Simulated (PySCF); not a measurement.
# TPSS/def2-SVPD run of C2H2BrN (bromoacetonitrile)

What is the energy change on altering one bond length of C2H2BrN (bromoacetonitrile) at TPSS/def2-SVPD? Input form: a Python script.

The calculation is run with PySCF 2.14.0.

**1. Starting point**

C2H2BrN has 6 atoms, charge 0, and is taken as a singlet. As SMILES, `N#CCBr`. The shape is that of a PBE0-D4/def2-TZVP optimisation.

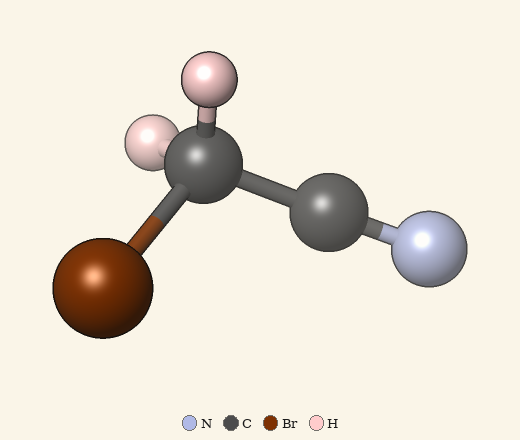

Viewed from a chosen angle; nitrogen light blue, carbon dark grey, bromine brown, hydrogen pink.

**2. The energy at TPSS/def2-SVPD**

File input.xyz:

```xyz
6

N      0.466200    -1.957100     0.836200
C      0.272900    -0.905000     0.416300
C      0.051500     0.425400    -0.099600
Br    -1.556700     0.505200    -1.181800
H      0.881600     0.732400    -0.733000
H     -0.073400     1.135200     0.715800
```

File input.py:

```python
from pyscf import gto, dft

mol = gto.M(
    atom='input.xyz',
    verbose=3,
    max_memory=1860,
    basis='def2-svpd',
)

myscf = dft.RKS(mol, xc='tpss')
myscf.grids.level = 5
myscf.conv_tol = 1e-10
myscf.kernel()
if not myscf.converged:
    myscf = myscf.newton().run(myscf.mo_coeff, myscf.mo_occ)

e_tot = myscf.e_tot
print('E = %.10f Eh' % e_tot)
```

Command:

```sh
$ OMP_NUM_THREADS=1 python input.py
```

Log:

```text
converged SCF energy = -2705.83085339515
E = -2705.8308533952 Eh
```

Wall time 32 s (1 thread of Intel Xeon Platinum 8488C (Sapphire Rapids), shared host); peak memory 0.67 GiB.

**3. The distorted shape at the same level**

File input.py:

```python
from pyscf import gto, dft

mol = gto.M(
    atom='''
N    0.576900  -2.622301   1.094150
C    0.383600  -1.570201   0.674250
C    0.051500   0.425400  -0.099600
Br  -1.556700   0.505200  -1.181800
H    0.881600   0.732400  -0.733000
H   -0.073400   1.135200   0.715800
''',
    verbose=3,
    basis='def2-svpd',
    charge=0,
    max_memory=1860,
)

mf = dft.RKS(mol, xc='tpss')
mf.grids.level = 5
mf.conv_tol = 1e-10
mf.kernel()
if not mf.converged:
    mf = mf.newton().run(mf.mo_coeff, mf.mo_occ)

e_tot = mf.e_tot
print(f'total energy: {e_tot:.8f} hartree')
```

Command:

```sh
$ OMP_NUM_THREADS=1 python input.py
```

Log:

```text
converged SCF energy = -2705.73454209195
total energy: -2705.73454209 hartree
```

Run time: 34 s. Hardware: 1 thread of Intel Xeon Platinum 8488C (Sapphire Rapids), shared host; peak memory 0.67 GiB.

**4. What came out**

Level: TPSS/def2-SVPD.

| quantity | value |
| --- | --- |
| first shape: total energy | -2705.83085 Eh |
| first shape: dipole moment | 3.18 D |
| first shape: HOMO energy | -7.56 eV |
| first shape: LUMO energy | -2.42 eV |
| first shape: HOMO–LUMO gap | 5.14 eV |
| distorted shape: total energy | -2705.73454 Eh |
| distorted shape: dipole moment | 4.57 D |
| distorted shape: HOMO energy | -7.89 eV |
| distorted shape: LUMO energy | -4.11 eV |
| distorted shape: HOMO–LUMO gap | 3.78 eV |
| energy change with the C2–C3 bond stretched from 1.444 to 2.166 Å | 2.621 eV |

One bond (distorted shape) is far stretched, which a spin-restricted single reference describes badly; a broken-symmetry solution may lie lower. With the C2–C3 bond stretched from 1.444 to 2.166 Å the energy rises by 2.62 eV (253 kJ/mol). The first shape isn't relaxed at this level, so the change isn't measured from a minimum. A restricted reference can't describe the breaking bond well at this length. Mulliken charges (first shape) run from -0.17 on C3 to +0.10 on H5; in a basis this large or diffuse they mean little. Mulliken charges (distorted shape) run from -0.18 on C2 to +0.11 on H5; in a basis this large or diffuse they mean little.
